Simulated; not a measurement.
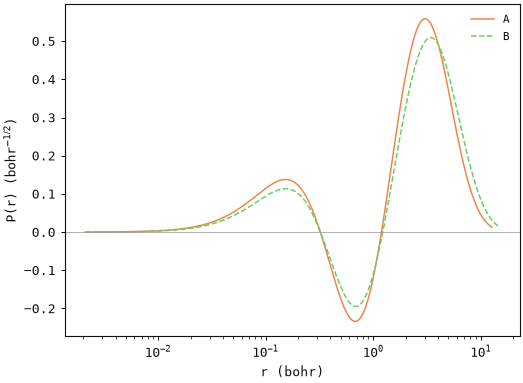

Atomic chromium (Cr) was computed in two configurations: [Ar] 3d3 4s1 4p2 (open shells shared over both j by 2j + 1); [Ar] 3d4 4s1 4p1 (open shells shared over both j by 2j + 1). All numbers are computed, not measured: Dirac Kohn-Sham, PBEsol, spin-unpolarised, spherical densities, finite nucleus (the in-house radial solver).

The plot shows P(r) = r R(r) of the 4p3/2 orbital in both runs (large components where relativistic).

Assign A and B.

A is [Ar] 3d3 4s1 4p2 (open shells shared over both j by 2j + 1) (⟨r⟩ = 3.74 bohr, eigenvalue −3.14 eV); B is [Ar] 3d4 4s1 4p1 (open shells shared over both j by 2j + 1) (⟨r⟩ = 4.33 bohr, eigenvalue −2.10 eV). The orbital is smaller where the other electrons screen the nucleus less.

Cost: two timed runs behind this took 0.13 s of wall time each, on one thread (processor not recorded).
